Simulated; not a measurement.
# SiC (model cell, started as layered BN type): the cell at rest

Wanted: the relaxed cell of SiC (model cell, started as layered BN type).

Main program and level: unnamed code; DFT PBEsol, scalar-relativistic, plane waves, PAW.

The structure was built from a prototype and need not be the compound's stable phase.

## (1) The structure

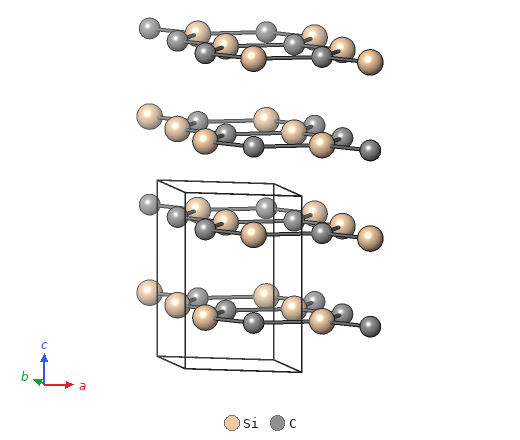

Start, viewed slightly off an axis; silicon light orange, carbon grey. 2×3×2 cells are drawn.

Structure file:

```cif
data_structure
_symmetry_space_group_name_H-M 'P 1'
_symmetry_Int_Tables_number 1
_cell_length_a 3.0276
_cell_length_b 3.0276
_cell_length_c 4.4000
_cell_angle_alpha 90.000
_cell_angle_beta 90.000
_cell_angle_gamma 120.000
_cell_volume 34.93
loop_
_atom_site_label
_atom_site_type_symbol
_atom_site_fract_x
_atom_site_fract_y
_atom_site_fract_z
_atom_site_occupancy
Si1 Si 0.33333 0.66667 0.25000 1
Si2 Si 0.66667 0.33333 0.75000 1
C3 C 0.66667 0.33333 0.25000 1
C4 C 0.33333 0.66667 0.75000 1
```

## (2) Probe on a coarse mesh

First a cheap look: the gap decides the mesh and the occupations, the pressure tells how far the cell has to move.

input.yaml

```yaml
crystal:
  lattice:
    - [3.02762, 0.0, 0.0]
    - [-1.51381, 2.622, 0.0]
    - [0.0, 0.0, 4.4]
  atoms:
    - { symbol: Si, position: [0.333333, 0.666667, 0.25] }
    - { symbol: Si, position: [0.666667, 0.333333, 0.75] }
    - { symbol: C, position: [0.666667, 0.333333, 0.25] }
    - { symbol: C, position: [0.333333, 0.666667, 0.75] }
kpoints:
  mp_grid: { grid: [6, 6, 4] }
hamiltonian:
  xc: pbesol
scf:
  occupations: { method: gaussian, width: 0.1 }
output:
  forces: true
  stress: true
  eigenvalues: true
```

Started as:

```
$ dft run input.yaml --threads 4 --pin off --max-ram 7168MiB --backend cpu --events-out ev --progress --plain --runs-dir out
```

Numbers of over 12 decimals in the logs are rounded to 6 here.

What it wrote:

```text
[...]
--- Band table (eV; the first three rows and the last of 21) ---
  k-point 0: bands = [... 4 lower, 9.1499, 11.1314, 11.1314, 14.7441, 16.0832, 18.2379, 18.2379, 20.1509]
  k-point 1: bands = [... 4 lower, 9.4008, 10.8005, 10.8005, 12.8707, 16.4955, 18.2458, 18.2458, 19.8145]
  k-point 2: bands = [... 4 lower, 10.0586, 10.0586, 10.0586, 10.0586, 17.7410, 17.7410, 18.8628, 18.8628]
  k-point 20: bands = [... 4 lower, 5.1259, 5.1259, 12.0990, 12.0990, 17.1879, 17.1879, 19.5976, 19.5976]
[key lines of the parts left out:]
SCF converged after 6 iterations
Free energy (F): -1734.987994 eV
Fermi energy:    13.761188 eV
P = ⅓ Tr σ = 42.8831 GPa (428.831 kbar)
```

Wall time 0.2 s (4 threads of AMD EPYC 9R45 (Zen 5), shared host); peak memory 0.33 GiB.

This step gave:

```
pressure          : 42.88 GPa
volume per atom   : 8.732 Å³
gap on the k-mesh : 0 eV
```

The coarse mesh shows no gap and a pressure of 42.9 GPa.

## (3) Coarse relaxation

A rough relaxation comes first, because large forces or stress need no tight tolerances yet.

input.yaml: that of step 2 with these lines changed.

```diff
@@ -11,3 +11,3 @@
 kpoints:
-  mp_grid: { grid: [6, 6, 4] }
+  mp_grid: { grid: [9, 9, 4] }
 hamiltonian:
@@ -20 +20,6 @@
   eigenvalues: true
+relax:
+  adjacent_minimum: "off"
+  f_tol: 0.05
+  max_steps: 80
+  cell: { stress_tol: 0.5 }
```

What it wrote:

```text
[...]
Crystal: 4 atoms, lattice volume = 34.929 Å³
Basis set: ecut = 420 eV, 675 PW (Γ), exchange–correlation on 48×48×60 points (8 copies of the dense FFT grid, shifted against one another)
Bands: 12, of which v1, the nominal top of the filled ones, is band 8 counted from 1 (7 counted from 0)
Symmetry: 24 space group operations
[...]
F+E_penalty+E_count = -1735.65144495 eV   max|allowed force component| = 1.758e-16 eV/Å   (the final SCF, on the basis selected at the relaxed cell)
  cell:  # Å, volume = 40.6865 Å³
    - [3.168949, 0.0, 0.0]
    - [-1.584475, 2.744391, 0.0]
    - [0.0, 0.0, 4.678316]
  atoms:
    - { symbol: Si, position: [0.333333, 0.666667, 0.25] }
    - { symbol: Si, position: [0.666667, 0.333333, 0.75] }
    - { symbol: C, position: [0.666667, 0.333333, 0.25] }
    - { symbol: C, position: [0.333333, 0.666667, 0.75] }
[key lines of the parts left out:]
SCF converged after 3 iterations
Free energy (F): -1735.651445 eV
Fermi energy:    11.855293 eV
P = ⅓ Tr σ = 0.0517 GPa (0.517 kbar)
```

It took 1.2 s on 4 threads; peak memory 0.37 GiB; 3.6 s of CPU time.

The steps of the relaxation:

| step | energy less that of the first step (eV) | largest force component (eV/Å) | pressure (GPa) | volume (Å³) |
| --- | --- | --- | --- | --- |
| 1 | 0.0000 | 0.0000 | 43.01 | 34.93 |
| 2 | -0.4642 | 0.0000 | 20.13 | 37.38 |
| 3 | -0.6297 | 0.0000 | 2.92 | 39.89 |
| 4 | -0.6337 | 0.0000 | -0.06 | 40.49 |
| 5* | -0.6544 | 0.0000 | 0.65 | 40.49 |
| 6 | -0.6545 | 0.0000 | 0.05 | 40.69 |
| 7* | -0.6549 | 0.0000 | 0.05 | 40.69 |

Relaxation steps marked * repeat the geometry before them on a plane-wave basis chosen anew for their cell, so energy and pressure can jump there.

Forces are held to the 24 operations that the run works with; a distortion that breaks them can't arise in this run.

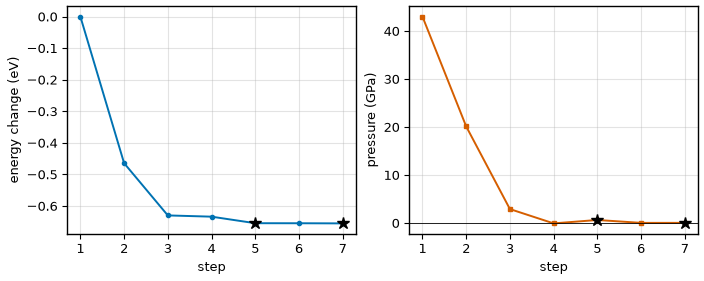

Energy and pressure along the relaxation. Stars mark steps on a basis chosen anew.

```csv
"conventional cell, symmetrised",before,after,change
a (Å),3.028,3.169,+4.7 %
b (Å),3.028,3.169,+4.7 %
c (Å),4.400,4.678,+6.3 %
volume (Å³/atom),8.73,10.17,+16.5 %
```

The relaxed structure:

```cif
data_structure
_symmetry_space_group_name_H-M 'P 1'
_symmetry_Int_Tables_number 1
_cell_length_a 3.1689
_cell_length_b 3.1689
_cell_length_c 4.6783
_cell_angle_alpha 90.000
_cell_angle_beta 90.000
_cell_angle_gamma 120.000
_cell_volume 40.69
loop_
_atom_site_label
_atom_site_type_symbol
_atom_site_fract_x
_atom_site_fract_y
_atom_site_fract_z
_atom_site_occupancy
Si1 Si 0.33333 0.66667 0.25000 1
Si2 Si 0.66667 0.33333 0.75000 1
C3 C 0.66667 0.33333 0.25000 1
C4 C 0.33333 0.66667 0.75000 1
```

Numbers from this step:

```
pressure        : 0.05172 GPa
volume per atom : 10.17 Å³
```

In this step the volume went from 8.73 to 10.17 Å³/atom.

## (4) Relaxation

The cell and atoms are relaxed, since residual forces and stress would shift the frequencies.

input.yaml

```yaml
crystal:
  lattice:
    - [3.1689492093, 0.0, 0.0]
    - [-1.5844746047, 2.7443905186, 0.0]
    - [0.0, 0.0, 4.6783162837]
  atoms:
    - { symbol: Si, position: [0.3333333333, 0.6666666667, 0.25] }
    - { symbol: Si, position: [0.6666666667, 0.3333333333, 0.75] }
    - { symbol: C, position: [0.6666666667, 0.3333333333, 0.25] }
    - { symbol: C, position: [0.3333333333, 0.6666666667, 0.75] }
kpoints:
  mp_grid: { grid: [15, 15, 8] }
hamiltonian:
  xc: pbesol
scf:
  occupations: { method: gaussian, width: 0.1 }
output:
  forces: true
  stress: true
  eigenvalues: true
  write_density: true
  write_potential: true
  elf: true
  volumetric_format: npy
relax:
  adjacent_minimum: "off"
  f_tol: 0.005
  max_steps: 80
  cell: { stress_tol: 0.05 }
```

What it wrote:

```text
[...]
Crystal: 4 atoms, lattice volume = 40.687 Å³
Basis set: ecut = 420 eV, 795 PW (Γ), exchange–correlation on 48×48×64 points (8 copies of the dense FFT grid, shifted against one another)
Bands: 12, of which v1, the nominal top of the filled ones, is band 8 counted from 1 (7 counted from 0)
[... 1 set-up line as in the run before ...]
[...]
k-points: 135 of 1800
[...]
SCF iter   1: F=—  HF=-1735.637245 eV  |F-HF|=—  |Δ(HF+E_count)|=         —  Δρ=3.96e-3  dr2=6.95e-3  ethr=1.77e-3  ⟨swp⟩=5.2  Hψ=10535  notcnv=0
[...]
SCF iter   6: F=-1735.636098 eV  HF=-1735.636098 eV  |F-HF|=9.25e-10  |Δ(HF+E_count)|=   3.45e-9  Δρ=2.89e-6  dr2=2.30e-9  ethr=1.14e-10  ⟨swp⟩=5.5  Hψ=8798  notcnv=0
SCF 1 converged in 6 iterations: F = -1735.636098 eV  dr2 = 2.30e-9
[...]
relax step   1: F+E_penalty+E_count = -1735.63609823 eV  Δ(F+E_penalty+E_count) = +0.000e0 eV  max|allowed force component| = 2.857e-16 eV/Å  Δτ_max = 0.0000 Å  P = -0.017 GPa  Ω = 40.687 Å³  (6 SCF iters, dr2 threshold 1.00e-7 eV, accepted)
Crystal: 4 atoms, lattice volume = 40.693 Å³
[...]
SCF iter   3: F=-1735.636097 eV  HF=-1735.636097 eV  |F-HF|=5.24e-9  |Δ(HF+E_count)|=   1.30e-8  Δρ=4.14e-6  dr2=7.36e-9  ethr=2.69e-10  ⟨swp⟩=7.4  Hψ=8630  notcnv=0
SCF 2 converged in 3 iterations: F = -1735.636097 eV  dr2 = 7.36e-9
relax step   2: F+E_penalty+E_count = -1735.63609689 eV  Δ(F+E_penalty+E_count) = +1.346e-6 eV  max|allowed force component| = 3.053e-16 eV/Å  Δτ_max = 0.0000 Å  P = -0.014 GPa  Ω = 40.693 Å³  energy of the carried Pulay correction = -1.182e-5 eV  (3 SCF iters, dr2 threshold 4.31e-8 eV, accepted)
Crystal: 4 atoms, lattice volume = 40.716 Å³
[...]
SCF iter   4: F=-1735.636071 eV  HF=-1735.636071 eV  |F-HF|=5.11e-10  |Δ(HF+E_count)|=   2.75e-8  Δρ=3.19e-6  dr2=2.83e-9  ethr=1.73e-10  ⟨swp⟩=7.8  Hψ=8898  notcnv=0
SCF 3 converged in 4 iterations: F = -1735.636071 eV  dr2 = 2.83e-9
relax step   3: F+E_penalty+E_count = -1735.63607126 eV  Δ(F+E_penalty+E_count) = +2.563e-5 eV  max|allowed force component| = 1.775e-16 eV/Å  Δτ_max = 0.0000 Å  P = +0.003 GPa  Ω = 40.716 Å³  energy of the carried Pulay correction = -5.698e-5 eV  (4 SCF iters, dr2 threshold 2.76e-8 eV, accepted)
[...]
SCF iter   4: F=-1735.636107 eV  HF=-1735.636107 eV  |F-HF|=3.18e-12  |Δ(HF+E_count)|=  5.28e-11  Δρ=1.86e-7  dr2=8.15e-12  ethr=1.00e-12  ⟨swp⟩=6.0  Hψ=7269  notcnv=0
SCF 4 converged in 4 iterations: F = -1735.636107 eV  dr2 = 8.15e-12
relax step   4: F+E_penalty+E_count = -1735.63610685 eV  Δ(F+E_penalty+E_count) = -3.558e-5 eV  max|allowed force component| = 1.018e-16 eV/Å  Δτ_max = 0.0000 Å  P = +0.005 GPa  Ω = 40.716 Å³  stress off target by 1.27e-2 GPa  SCF on the basis re-selected at this cell (its energy is not comparable with the rows above)  (4 SCF iters)
[...]
SCF converged after 4 iterations
Free energy (F): -1735.636107 eV
[...]
Internal energy: -1735.635049 eV  (E = F + TS)
E sigma→0 (E₀):  -1735.635578 eV
Entropy (-TS):   -0.001058 eV (-0.264 meV/atom)
Fermi energy:    11.720568 eV
[...]
--- Stress (GPa, compression-positive) ---
        0.001540       0.000000       0.000000
        0.000000       0.001540      -0.000000
        0.000000      -0.000000       0.012671
  P = ⅓ Tr σ = 0.0053 GPa (0.053 kbar)
--- Band table (eV; the first three rows and the last of 135) ---
  k-point 0: bands = [... 4 lower, 7.3280, 9.0115, 9.0115, 12.3559, 12.8049, 15.5125, 15.5125, 16.1676]
  k-point 1: bands = [... 4 lower, 7.3827, 8.9369, 8.9369, 11.7944, 12.9014, 15.5225, 15.5225, 16.5289]
  k-point 2: bands = [... 4 lower, 7.5419, 8.7296, 8.7296, 10.4959, 13.1923, 15.5966, 15.5966, 16.3799]
  k-point 134: bands = [... 4 lower, 3.7613, 3.7613, 9.9666, 9.9666, 14.0210, 14.0210, 17.0269, 17.0269]
--- Relaxed structure (3 steps of the walk, 3 accepted, 1 SCFs on fresh bases) ---
[...]
cell:  # Å, volume = 40.7164 Å³
    - [3.167983, 2.885871313714734e-11, 0.0]
    - [-1.583991, 2.743554, 0.0]
    - [0.0, 0.0, 4.684610]
  atoms:
    - { symbol: Si, position: [0.333333, 0.666667, 0.25] }
    - { symbol: Si, position: [0.666667, 0.333333, 0.75] }
    - { symbol: C, position: [0.666667, 0.333333, 0.25] }
    - { symbol: C, position: [0.333333, 0.666667, 0.75] }
```

Run time: 1.6 s. Hardware: 4 threads; peak memory 0.45 GiB.

Step by step:

| step | energy less that of the first step (eV) | largest force component (eV/Å) | pressure (GPa) | volume (Å³) |
| --- | --- | --- | --- | --- |
| 1 | 0.0000 | 0.0000 | -0.02 | 40.69 |
| 2 | 0.0000 | 0.0000 | -0.01 | 40.69 |
| 3 | 0.0000 | 0.0000 | 0.00 | 40.72 |
| 4* | 0.0000 | 0.0000 | 0.01 | 40.72 |

Relaxation steps marked * repeat the geometry before them on a plane-wave basis chosen anew for their cell, so energy and pressure can jump there.

The run keeps the 24 symmetry operations that it works with, so distortions that break them were not tested.

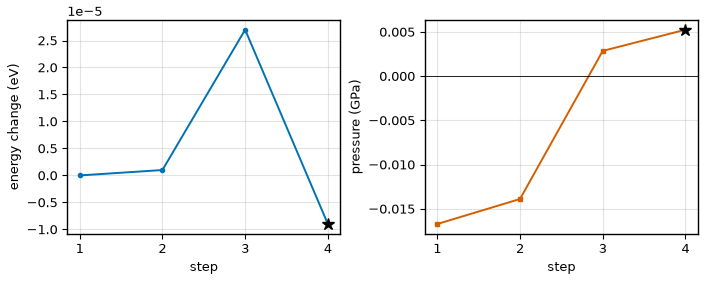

Energy and pressure along the relaxation. Stars mark steps on a basis chosen anew.

```
conventional cell, symmetrised  before  after  change
                         a (Å)   3.169  3.168  -0.0 %
                         b (Å)   3.169  3.168  -0.0 %
                         c (Å)   4.678  4.685  +0.1 %
              volume (Å³/atom)   10.17  10.18  +0.1 %
```

The relaxed structure:

```xyz
4
Lattice="3.1680 0.0000 0.0000 -1.5840 2.7436 0.0000 0.0000 0.0000 4.6846" Properties=species:S:1:pos:R:3 pbc="T T T"
Si    0.0000    1.8290    1.1712
Si    1.5840    0.9145    3.5135
C     1.5840    0.9145    1.1712
C     0.0000    1.8290    3.5135
```

This step gave:

| Quantity | Value |
| --- | --- |
| pressure | 0.005250 GPa |
| volume per atom | 10.18 Å³ |

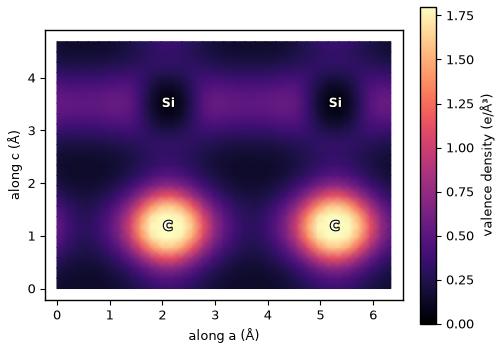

Valence density in the ac plane at fractional y = 0.333, with atoms of Si and C within 0.2 Å of it. It is the smooth field of the valence electrons, not physical close to the nuclei.

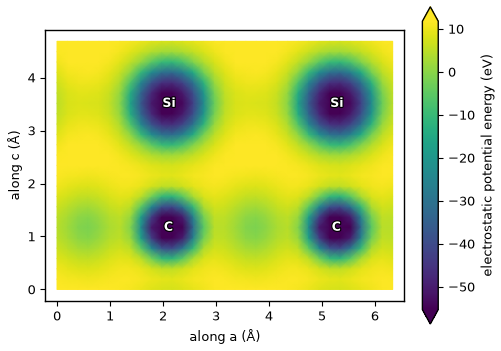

Electrostatic potential energy in the ac plane at fractional y = 0.333, with atoms of Si and C within 0.2 Å of it. With pseudopotentials it is smooth inside the atoms' cores, unlike the true potential.

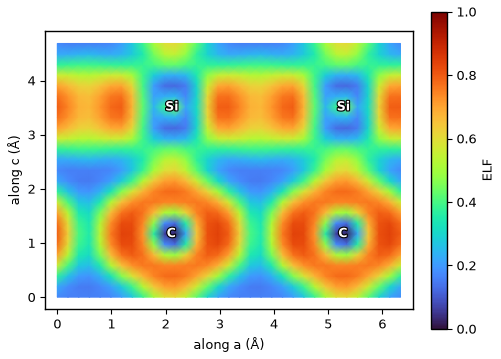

ELF in the ac plane at fractional y = 0.333, with atoms of Si and C within 0.2 Å of it. It is the smooth field of the valence electrons, not physical close to the nuclei.

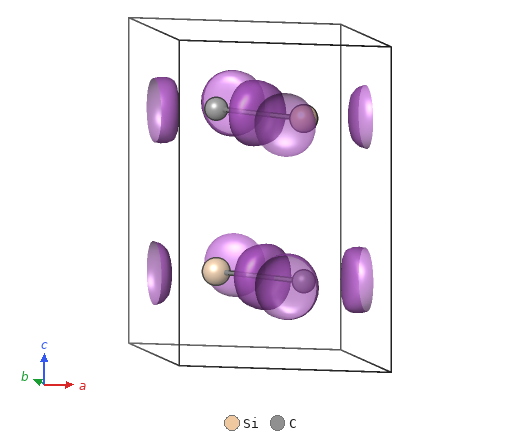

Surface of ELF = 0.84.

In this step the volume went from 10.17 to 10.18 Å³/atom.

## (5) Relaxing to small forces for the phonons

Phonons need a cell at rest on their own settings, so the relaxation is repeated with tight tolerances on forces and stress on the k mesh and occupations of the first response run.

input.yaml

```yaml
crystal:
  lattice:
    - [3.1679828045, 0.0, 0.0]
    - [-1.5839914023, 2.7435535875, 0.0]
    - [0.0, 0.0, 4.6846102581]
  atoms:
    - { symbol: Si, position: [0.3333333333, 0.6666666667, 0.25] }
    - { symbol: Si, position: [0.6666666667, 0.3333333333, 0.75] }
    - { symbol: C, position: [0.6666666667, 0.3333333333, 0.25] }
    - { symbol: C, position: [0.3333333333, 0.6666666667, 0.75] }
kpoints:
  mp_grid: { grid: [15, 15, 8] }
hamiltonian:
  xc: pbesol
scf:
  occupations: { method: methfessel_paxton, width: 0.15 }
output:
  forces: true
  stress: true
  eigenvalues: true
relax:
  adjacent_minimum: "off"
  f_tol: 0.001
  max_steps: 60
  cell: { stress_tol: 0.01 }
```

What it wrote:

```text
[...]
Crystal: 4 atoms, lattice volume = 40.716 Å³
Basis set: ecut = 420 eV, 795 PW (Γ), exchange–correlation on 48×48×64 points (8 copies of the dense FFT grid, shifted against one another)
Bands: 12, of which v1, the nominal top of the filled ones, is band 8 counted from 1 (7 counted from 0)
[... 1 set-up line as in the run before ...]
[...]
k-points: 135 of 1800
[...]
--- Relaxed structure (3 steps of the walk, 3 accepted, 1 SCFs on fresh bases) ---
[...]
cell:  # Å, volume = 40.7233 Å³
    - [3.167784, 2.886576908914409e-11, 0.0]
    - [-1.583892, 2.743381, 0.0]
    - [0.0, 0.0, 4.685985]
  atoms:
    - { symbol: Si, position: [0.333333, 0.666667, 0.25] }
    - { symbol: Si, position: [0.666667, 0.333333, 0.75] }
    - { symbol: C, position: [0.666667, 0.333333, 0.25] }
    - { symbol: C, position: [0.333333, 0.666667, 0.75] }
[key lines of the parts left out:]
SCF converged after 4 iterations
Free energy (F): -1735.635523 eV
Fermi energy:    11.720213 eV
P = ⅓ Tr σ = 0.0007 GPa (0.007 kbar)
```

The job ended after 1.5 s (4 threads; peak memory 0.44 GiB).

Little changed from the start: no atom moved by 0.005 Å and no cell edge by 0.1 %.

This step gave:

```yaml
pressure: 6.55e-4 GPa
```

The forces vanish by symmetry and the pressure is 0.001 GPa, within the tolerances set. The cell now holds 10.18 Å³/atom.

## (6) Summary of results

```yaml
space_group_after_relaxation_within_0p01_a: P6_3/mmc
lattice_constant_a: 3.168 Å
lattice_constant_b: 3.168 Å
lattice_constant_c: 4.686 Å
volume_per_atom: 10.2 Å³
```

**Reading.** The forces vanish by symmetry and the pressure is 0.001 GPa, within the tolerances set. The cell now holds 10.18 Å³/atom. The relaxation keeps the symmetry of its start, so it says nothing on stability against lower symmetry. The starting cell was built on a prototype and not taken from a measurement, so the phase need not exist.

[Logs are printed without paths, hosts, clocks, repeated set-up lines and the standing remarks that a program may print on its own settings, such as how far it seeks lower states.]

[Hosts, paths, dates, database ids (printed as entryN), source tags and the programs' standing remarks are cut or masked in the printed files.]
